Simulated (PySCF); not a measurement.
The calculation's input:

```
{"job": {"kind": "nmr", "xc": "PBE0", "basis": "pcSseg-1"}, "charge": 0, "multiplicity": 1}
N     -1.913571    -0.739539    -1.254411
C     -0.476811    -0.532870    -1.131020
C     -0.282910     0.228423     0.184935
Si    -0.182822    -0.988471     1.646592
Si    -1.886181     1.285777     0.241254
Si     1.249492     1.332295     0.170935
O      2.661587     0.458554     0.459316
C      3.102541    -0.494103    -0.308267
O      2.603662    -0.864261    -1.330833
H     -2.212583    -1.494584    -0.647571
H     -2.185446    -0.970694    -2.204157
H     -0.165244     0.085456    -1.977840
H      0.104936    -1.463391    -1.177872
H     -1.355689    -1.874524     1.656445
H      0.995428    -1.856966     1.510395
H     -0.120854    -0.267196     2.916077
H     -1.612415     2.365037     1.212327
H     -3.054330     0.574020     0.751381
H     -2.125826     1.940121    -1.040250
H      1.392179     2.211614     1.323631
H      1.426207     2.025755    -1.104239
H      4.028237    -0.941068     0.102321
```

Command:

```sh
OMP_NUM_THREADS=1 python probes_run.py task.json out
```

Geometry: GFN2-xTB.

Method: PBE0/pcSseg-1, SCF density, gas phase, non-relativistic in PySCF.

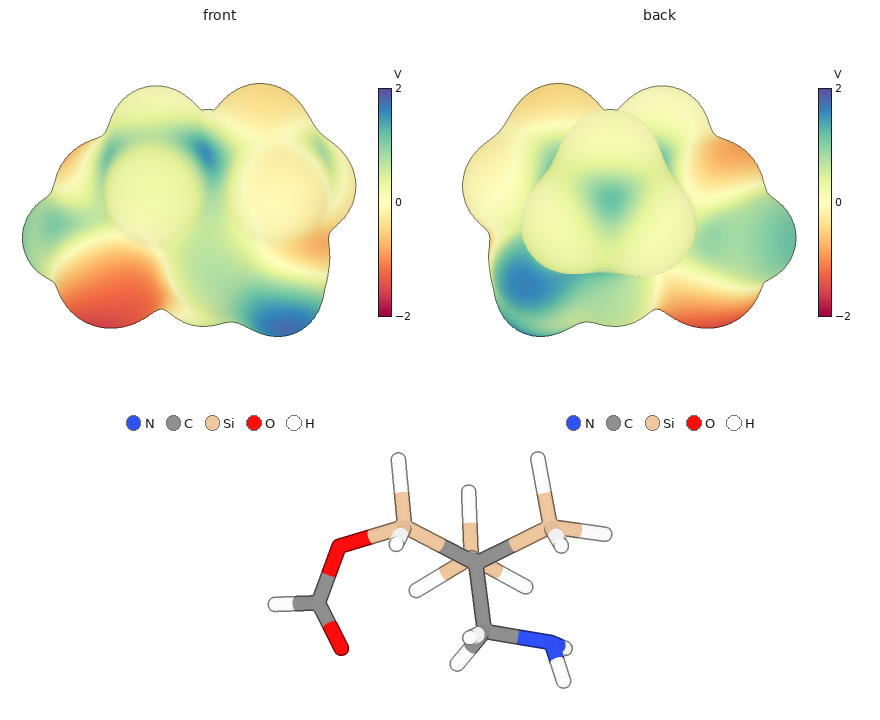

C$_{3}$H$_{13}$NO$_{2}$Si$_{3}$. The electrostatic potential painted on the density surface at 0.002 e/bohr³, seen from the front and from behind; red is negative and blue positive. The bare structure is drawn below in the same view.

Q: Which sites attract a positive test charge, and which a negative one?

A: A positive charge is drawn to the negative regions and a negative charge to the positive ones. The most negative region (about −1.5 V) lies over O9, the most positive (about +1.7 V) over H11. O9 is a likely acceptor of a hydrogen bond.

Q: How polar is the molecule by this calculation?

A: Its dipole moment is 1.37 D.

Cost: the PBE0/pcSseg-1 NMR shielding run behind this (22 atoms in its input) took 3.7 min of wall time on one thread of Intel Xeon at 2.5 GHz, with a peak memory of 1.1 GiB. The host was shared with other jobs.
